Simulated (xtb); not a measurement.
Frequency calculation, with input and output: CH6O2Si2 (part 1 of 2)

System: CH6O2Si2.
Method: GFN1-xTB, ALPB solvent cs2 (xtb 6.7.1).

The geometry was optimised with GFN1-xTB/ALPB(cs2).

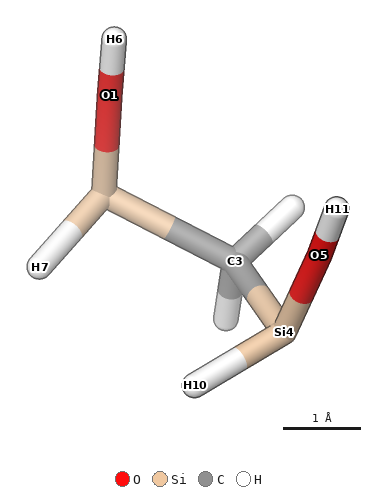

The input geometry (stick view, seen at a tilt; atoms are numbered from 1 in the order of the input). Bond lengths as drawn: C–H 1.10 Å, C–Si 1.94 Å, H–O 0.95 Å, H–Si 1.48 Å and O–Si 1.62 Å.

Input file (struc.xyz)
```
11

O     -1.42981300     1.65382700    -0.18042600
Si    -0.43034300     1.28488800     1.03676000
C     -0.02743100    -0.60609300     1.14191000
Si     1.09431800    -1.27243100    -0.28755300
O      0.34152900    -1.32307700    -1.71807700
H     -1.98053100     1.85291000    -0.92670500
H      0.83664900     1.94407800     0.66420800
H      0.50244300    -0.77937900     2.08663000
H     -0.94882900    -1.19386600     1.21661400
H      2.14817200    -0.25723800    -0.47924000
H     -0.10616400    -1.30360900    -2.55412100
```

File xtb.inp
```
$thermo
   temp=273.15,323.15,373.15,423.15
$end
```

Machine: 1 thread of Intel Xeon (Granite Rapids), 64 GiB of memory available, shared host.

Launch command:
```bash
xtb struc.xyz --gfn 1 --chrg 0 --hess --alpb cs2 -I xtb.inp > struc.out
```

The program's output
```
* xtb version 6.7.1
   ID    Z sym.   atoms
    1    8 O      1, 5
    2   14 Si     2, 4
    3    6 C      3
    4    1 H      6-11

           -------------------------------------------------
          |                Calculation Setup                |
           -------------------------------------------------

          program call               : xtb struc.xyz --gfn 1 --chrg 0 --hess --alpb cs2 -I xtb.inp
          coordinate file            : struc.xyz
          omp threads                :                     1

           -------------------------------------------------
          |                 G F N 1 - x T B                 |
           -------------------------------------------------

      * Hamiltonian:
        H0-scaling (s, p, d)           1.850000    2.250000    2.000000
        zeta-weighting                 0.000000
      * Dispersion:
        s8                             2.400000
        a1                             0.630000
        a2                             5.000000
        s9                             0.000000
      * Repulsion:
        kExp                           1.500000
        rExp                           1.000000
      * Coulomb:
        alpha                          2.000000
        third order                    atomic
        anisotropic                    false
      * Halogen bond correction:
        rad-scale                      1.300000
        damping                        0.440000

      * Solvation model:               ALPB
        Solvent                        cs2
        Parameter file                 internal GFN1-xTB/ALPB
        Dielectric constant                2.6400E+00
        Reference state                gsolv [1 M gas/solution]
        Free energy shift                  5.5033E-03 Eh       3.4534E+00 kcal/mol
        Temperature                        2.9815E+02 K
        Density                            1.2600E+00 kg/L
        Solvent mass                       7.6140E+01 g/mol
        Interaction kernel             P16
        Born radius scaling (c1)           1.3403E+00
        Born radii integrator          GBOBC
        Born offset                        0.0000E+00 a0       0.0000E+00 AA
        H-bond correction              false
        Ion screening                  false
        Surface tension                    1.0000E-05 Eh       1.5569E+01 dyn/cm
        Grid points                               230 per atom

          ...................................................
          :                      SETUP                      :
          :.................................................:
          :  # basis functions                  44          :
          :  # atomic orbitals                  42          :
          :  # shells                           24          :
          :  # electrons                        30          :
          :  # halogen bonds                     0          :
          :  max. iterations                   250          :
          :  Hamiltonian                  GFN1-xTB          :
          :  restarted?                      false          :
          :  GBSA solvation                   true          :
          :  PC potential                    false          :
          :  electronic temp.          300.0000000     K    :
          :  accuracy                    1.0000000          :
          :  -> integral cutoff          0.2500000E+02      :
          :  -> integral neglect         0.1000000E-07      :
          :  -> SCF convergence          0.1000000E-05 Eh   :
          :  -> wf. convergence          0.2000000E-04 e    :
          :  Broyden damping             0.4000000          :
          :  net charge                          0          :
          :  unpaired electrons                  0          :
          ...................................................

 iter      E             dE          RMSdq      gap      omega  full diag
   1    -18.6084869 -0.186085E+02  0.672E+00    0.89       0.0  T
   2    -18.6297280 -0.212412E-01  0.403E+00    0.87       1.0  T
   3    -18.6288759  0.852167E-03  0.553E-01    0.88       1.0  T
   4    -18.6249272  0.394868E-02  0.598E-01    0.88       1.0  T
   5    -18.6305710 -0.564377E-02  0.213E-01    0.87       1.0  T
   6    -18.6312039 -0.632986E-03  0.211E-02    0.87       1.4  T
   7    -18.6312063 -0.231865E-05  0.568E-03    0.87       5.3  T
   8    -18.6312063 -0.797198E-07  0.101E-03    0.87      29.7  T
   9    -18.6312063 -0.349472E-08  0.275E-04    0.87     109.7  T
  10    -18.6312063 -0.306727E-09  0.603E-05    0.87     499.8  T
  11    -18.6312063 -0.492406E-11  0.910E-06    0.87    3312.9  T

   *** convergence criteria satisfied after 11 iterations ***

         #    Occupation            Energy/Eh            Energy/eV
      -------------------------------------------------------------
         1        2.0000           -0.7604059             -20.6917
       ...           ...                  ...                  ...
         9        2.0000           -0.5332749             -14.5111
        10        2.0000           -0.5054801             -13.7548
        11        2.0000           -0.5030749             -13.6894
        12        2.0000           -0.4805916             -13.0776
        13        2.0000           -0.4175670             -11.3626
        14        2.0000           -0.4096291             -11.1466
        15        2.0000           -0.3098566              -8.4316 (HOMO)
        16        0.0000           -0.2779654              -7.5638 (LUMO)
        17                         -0.1501682              -4.0863
        18                         -0.1452643              -3.9528
        19                         -0.1428412              -3.8869
        20                         -0.0977430              -2.6597
       ...                                ...                  ...
        42                          1.4289390              38.8834
      -------------------------------------------------------------
                  HL-Gap            0.0318913 Eh            0.8678 eV
             Fermi-level           -0.2939110 Eh           -7.9977 eV

 SCC (total)                   0 d,  0 h,  0 min,  0.009 sec
 SCC setup                      ...        0 min,  0.000 sec (  2.465%)
 Dispersion                     ...        0 min,  0.000 sec (  0.315%)
 classical contributions        ...        0 min,  0.000 sec (  0.113%)
 integral evaluation            ...        0 min,  0.002 sec ( 23.335%)
 iterations                     ...        0 min,  0.002 sec ( 26.853%)
 molecular gradient             ...        0 min,  0.004 sec ( 45.328%)
 printout                       ...        0 min,  0.000 sec (  1.506%)

         :::::::::::::::::::::::::::::::::::::::::::::::::::::
         ::                     SUMMARY                     ::
         :::::::::::::::::::::::::::::::::::::::::::::::::::::
         :: total energy             -18.492246798640 Eh    ::
         :: total w/o Gsasa/hb       -18.493701058139 Eh    ::
         :: gradient norm              0.000068906564 Eh/a0 ::
         :: HOMO-LUMO gap              0.867805114021 eV    ::
         ::.................................................::
         :: SCC energy               -18.631206340458 Eh    ::
         :: -> electrostatic           0.074081794391 Eh    ::
         :: -> Gsolv                  -0.003533409160 Eh    ::
         ::    -> Gelec               -0.004987668660 Eh    ::
         ::    -> Gsasa               -0.004049049759 Eh    ::
         ::    -> Ghb                  0.000000000000 Eh    ::
         ::    -> Gshift               0.005503309259 Eh    ::
         :: repulsion energy           0.143246355130 Eh    ::
         :: dispersion energy         -0.004286813312 Eh    ::
         :: halogen bond corr.         0.000000000000 Eh    ::
         :: add. restraining           0.000000000000 Eh    ::
         :: total charge               0.000000000000 e     ::
         :::::::::::::::::::::::::::::::::::::::::::::::::::::

           -------------------------------------------------
          |                Numerical Hessian                |
           -------------------------------------------------
step length          :   0.00500
SCC accuracy         :   0.30000
Hessian scale factor :   1.00000
frozen atoms in %    :   0.00000    0
RMS gradient         :   0.00007
estimated CPU  time      0.01 min

writing file <hessian>.

 projected vibrational frequencies (cm⁻¹)
eigval :       -0.00    -0.00    -0.00     0.00     0.00     0.00
eigval :       52.82    69.56   137.89   163.30   226.22   301.56
eigval :      311.24   325.75   370.64   374.77   515.13   535.26
eigval :      573.27   690.68   733.39   756.34   880.36   896.83
eigval :      949.17  1009.97  1387.02  2007.16  2015.22  2937.69
eigval :     2954.32  3770.42  3774.75
           -------------------------------------------------
          |                Property Printout                |
           -------------------------------------------------

    * Orbital Energies and Occupations

         #    Occupation            Energy/Eh            Energy/eV
      -------------------------------------------------------------
         1        2.0000           -0.7604059             -20.6917
       ...           ...                  ...                  ...
         3        2.0000           -0.6310392             -17.1714
         4        2.0000           -0.6286998             -17.1078
         5        2.0000           -0.5822698             -15.8444
         6        2.0000           -0.5382268             -14.6459
         7        2.0000           -0.5369579             -14.6114
         8        2.0000           -0.5367094             -14.6046
         9        2.0000           -0.5332749             -14.5111
        10        2.0000           -0.5054801             -13.7548
        11        2.0000           -0.5030749             -13.6894
        12        2.0000           -0.4805916             -13.0776
        13        2.0000           -0.4175670             -11.3626
        14        2.0000           -0.4096291             -11.1466
        15        2.0000           -0.3098566              -8.4316 (HOMO)
        16        0.0000           -0.2779654              -7.5638 (LUMO)
        17                         -0.1501682              -4.0863
        18                         -0.1452642              -3.9528
        19                         -0.1428412              -3.8869
        20                         -0.0977430              -2.6597
        21                         -0.0946438              -2.5754
        22                         -0.0876267              -2.3844
        23                         -0.0737147              -2.0059
        24                         -0.0460785              -1.2539
        25                         -0.0109488              -0.2979
        26                         -0.0090689              -0.2468
       ...                                ...                  ...
        42                          1.4289390              38.8834
      -------------------------------------------------------------
                  HL-Gap            0.0318912 Eh            0.8678 eV
             Fermi-level           -0.2939110 Eh           -7.9977 eV

  Mulliken/CM5 charges         n(s)   n(p)   n(d)
     1O    -0.50965 -0.68907   1.635  4.875  0.000
     2Si    0.27288  0.14400   1.337  1.685  0.705
     3C    -0.16199 -0.19549   1.089  3.073  0.000
     4Si    0.27423  0.14523   1.336  1.684  0.706
     5O    -0.50938 -0.68881   1.635  4.874  0.000
     6H     0.36648  0.54406   0.634  0.000  0.000
     7H    -0.07710  0.01021   1.077  0.000  0.000
     8H     0.02394  0.08420   0.976  0.000  0.000
     9H     0.03055  0.09070   0.969  0.000  0.000
    10H    -0.07661  0.01074   1.077  0.000  0.000
    11H     0.36664  0.54424   0.633  0.000  0.000

Wiberg/Mayer (AO) data.
largest (>0.10) Wiberg bond orders for each atom
```
